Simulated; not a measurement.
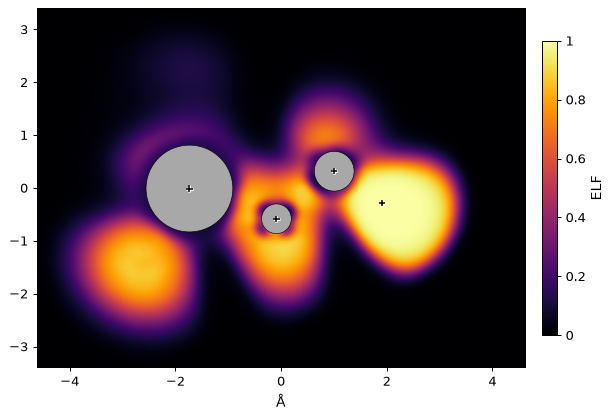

The electron localisation function on a plane through atoms (crosses mark nuclei in the plane; grey discs cover the cores).

Computed with RKS PBE0-D4/def2-TZVPP.

Candidates:
A. CH4ClFGeO (SMILES C[O][GeH]([F])[Cl])
B. C2H7BSSi (SMILES [SiH3]B1CSC1)
C. CH5NOS2 (SMILES NC(O)SS)

Which candidate gave the map?

Candidate A: CH4ClFGeO on the plane of atoms O2, C1 and H8, which holds C, O, Ge and H. C–O (1.42 Å): the ELF peaks at about 0.90 between the atoms, as expected for a polar covalent bond. Ge–O (1.75 Å): the ELF peaks at about 0.85 in the valence shell of O, 0.6 Å from its nucleus, and is about 0.35 at the midpoint.

Run times: 3 timed runs behind this (PBE0-D4/def2-TZVPP single point) took 3.8 to 14 s of wall time each, on 4 threads of Arm Neoverse V1 (where recorded). Some shared hosts; development build.
